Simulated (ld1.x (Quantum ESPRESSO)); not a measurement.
**Pseudopotential generation for Th**

Thorium (Th, Z = 90), core [Rn], reference valence 5f0 6d2 7s2 7p0, valence charge 4. Level asked for: RRKJ potential, LDA (PZ), scalar-relativistic, made with ld1.x (Quantum ESPRESSO) 7.5.

### Input file
```
 &input
   title='Th', zed=90., rel=1, dft='PZ', iswitch=3,
   config='[Rn] 5f0 6d2 7s2 7p0',
   nld=4, rlderiv=3.80, eminld=-2.0, emaxld=5.0, deld=0.02
 /
 &inputp
   pseudotype=2, tm=.false., lloc=2,
   nlcc=.false.,
   file_pseudopw='Th.UPF', file_wfcaegen='ae.wfc', file_wfcncgen='nc.wfc', file_beta='beta', file_chi='chi'
 /
4
7S  1  0   2.00   0.00  1.70  1.70  0.0
7P  2  1   0.00   0.00  3.50  3.50  0.0
5F  4  3   0.00   0.00  1.80  1.80  0.0
6D  3  2   2.00   0.00  3.00  3.00  0.0
 &test
   configts(1)='5f0 6d2 7s2 7p0'
 /
```

Hardware: 1 CPU thread, shared host.

Run as:
```bash
ld1.x < Th.in > Th.out
```

### Log
```
     Program LD1 v.7.5
     --------------------------- All-electron run ----------------------------

     Th
     scalar relativistic calculation

     atomic number is 90.00
     dft =PZ   lsd =0 sic =0 latt =0  beta=0.20 tr2=1.0E-14
     Exchange-correlation= PZ
                           (   1   1   0   0   0   0   0)
     mesh =1289 r(mesh) =  99.50325 a.u. xmin = -7.00 dx = 0.01250
     1 Ry =  13.60569312 eV, c = 137.03599908

     n l     nl                  e(Ry)          e(Ha)          e(eV)
     1 0     1S 1( 2.00)     -8083.4838     -4041.7419   -109981.4004
     2 0     2S 1( 2.00)     -1499.0404      -749.5202    -20395.4837
     2 1     2P 1( 6.00)     -1254.3374      -627.1687    -17066.1291
     3 0     3S 1( 2.00)      -375.6835      -187.8417     -5111.4342
     3 1     3P 1( 6.00)      -307.4057      -153.7029     -4182.4677
     4 0     4S 1( 2.00)       -94.3935       -47.1968     -1284.2896
     4 1     4P 1( 6.00)       -72.0769       -36.0384      -980.6559
     3 2     3D 1(10.00)      -246.2382      -123.1191     -3350.2412
     5 0     5S 1( 2.00)       -20.8263       -10.4131      -283.3560
     5 1     5P 1( 6.00)       -14.0045        -7.0023      -190.5413
     4 2     4D 1(10.00)       -48.9803       -24.4902      -666.4114
     6 0     6S 1( 2.00)        -3.3929        -1.6965       -46.1630
     5 2     5D 1(10.00)        -6.6857        -3.3429       -90.9639
     4 3     4F 1(14.00)       -24.2343       -12.1171      -329.7244
     6 1     6P 1( 6.00)        -1.7254        -0.8627       -23.4759
     5 3     5F 1( 0.00)        -0.2931        -0.1465        -3.9874
     6 2     6D 1( 2.00)        -0.2360        -0.1180        -3.2114
     7 0     7S 1( 2.00)        -0.3361        -0.1681        -4.5732
     7 1     7P 1( 0.00)        -0.0983        -0.0491        -1.3369

     final scf error:  5.3E-15 reached in  32 iterations

     Etot =  -52868.530616 Ry,  -26434.265308 Ha, -719313.003428 eV

     Ekin =   61681.628240 Ry,   30840.814120 Ha,  839221.305160 eV
     Encl = -133416.667677 Ry,  -66708.333839 Ha,-1815226.237906 eV
     Eh   =   19746.917358 Ry,    9873.458679 Ha,  268670.497694 eV
     Exc  =    -880.408537 Ry,    -440.204268 Ha,  -11978.568376 eV

     normalization and overlap integrals

     s(1S/1S) =  1.000000  <r> =   0.0141  <r2> =    0.0003  r(max) =   0.0084
     s(2S/2S) =  1.000000  <r> =   0.0592  <r2> =    0.0042  r(max) =   0.0498
     s(2P/2P) =  1.000000  <r> =   0.0549  <r2> =    0.0037  r(max) =   0.0423
     s(3S/3S) =  1.000000  <r> =   0.1528  <r2> =    0.0267  r(max) =   0.1405
     s(3P/3P) =  1.000000  <r> =   0.1566  <r2> =    0.0285  r(max) =   0.1441
     s(4S/4S) =  1.000000  <r> =   0.3318  <r2> =    0.1242  r(max) =   0.3167
     s(4P/4P) =  1.000000  <r> =   0.3567  <r2> =    0.1445  r(max) =   0.3371
     s(3D/3D) =  1.000000  <r> =   0.1422  <r2> =    0.0236  r(max) =   0.1165
     s(5S/5S) =  1.000000  <r> =   0.6968  <r2> =    0.5425  r(max) =   0.6621
     s(5P/5P) =  1.000000  <r> =   0.7848  <r2> =    0.6911  r(max) =   0.7318
     s(4D/4D) =  1.000000  <r> =   0.3709  <r2> =    0.1583  r(max) =   0.3371
     s(6S/6S) =  1.000000  <r> =   1.5311  <r2> =    2.6170  r(max) =   1.4017
     s(5D/5D) =  1.000000  <r> =   0.9291  <r2> =    0.9804  r(max) =   0.8396
     s(4F/4F) =  1.000000  <r> =   0.3703  <r2> =    0.1610  r(max) =   0.2975
     s(6P/6P) =  1.000000  <r> =   1.8761  <r2> =    3.9585  r(max) =   1.6698
     s(5F/5F) =  1.000000  <r> =   1.5980  <r2> =    3.2040  r(max) =   1.1476
     s(6D/6D) =  1.000000  <r> =   3.1448  <r2> =   11.6752  r(max) =   2.4295
     s(7S/7S) =  1.000000  <r> =   4.0393  <r2> =   18.3962  r(max) =   3.4910
     s(7P/7P) =  1.000000  <r> =   5.8437  <r2> =   38.9934  r(max) =   4.8924

     ------------------------ End of All-electron run ------------------------

     --------------------- Generating NC pseudopotential ---------------------

      Generating local pot.: lloc=2, matching radius rcloc =   3.0000
     Message from routine compute phi:
     negative determinant

      ld=  -7.866881 f2ae  0.371274 faenor  0.051828
           0        1290        1289   99.503252260916938

 %%%%%%%%%%%%%%%%%%%%%%%%%%%%%%%%%%%%%%%%%%%%%%%%%%%%%%%%%%%%%%%%%%%%%%%%%%%%%%
     Error in routine compute_chi (1):
     n is too large
 %%%%%%%%%%%%%%%%%%%%%%%%%%%%%%%%%%%%%%%%%%%%%%%%%%%%%%%%%%%%%%%%%%%%%%%%%%%%%%

     stopping ...
```

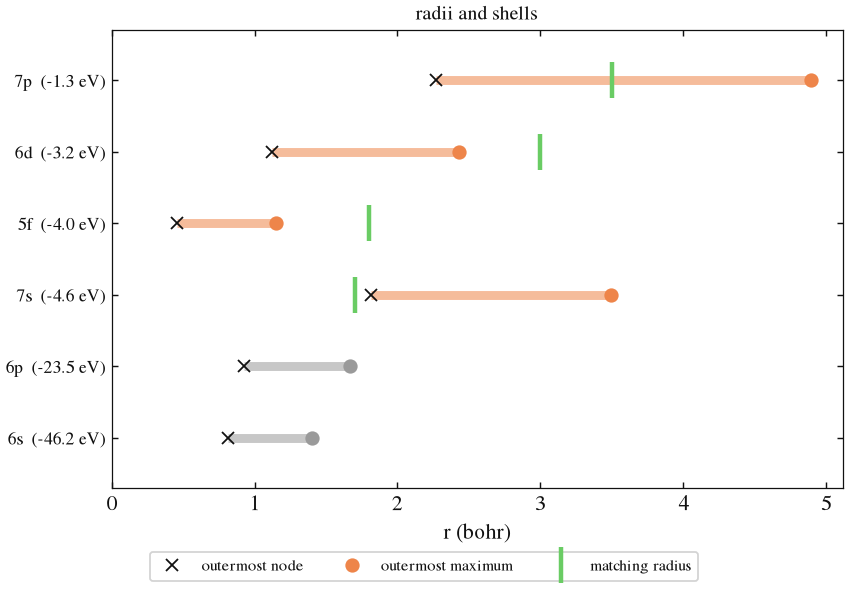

*Outer shells of the all-electron reference atom: each bar runs from the outermost node (or the nucleus) to the outermost maximum of u(r); the tick is the radius chosen for the pseudo-wave. Shells without a tick have no pseudo-wave of their own. Levels, nodes and maxima are from ld1.x, scalar-relativistic.*

- Radii against the shells: 7s: 1.70 bohr, inside the outermost node; 5f: 1.80 bohr, outside the maximum; 6d: 3.00 bohr, outside the maximum; 7p: 3.50 bohr, between node and maximum.

### What the run reported

| quantity | value |
| --- | --- |
| outcome | ended with an error |

### What went wrong

The generator stopped with the message “compute_chi: n is too large”. In words: the routine that builds χ = (ε − T − V_loc)φ ran off the radial mesh. The 7s radius (1.700 bohr) lies inside the outermost all-electron node (1.815 bohr).

Time and hardware: the calculation behind this lasted 0.19 s of wall time on one thread (processor not recorded).
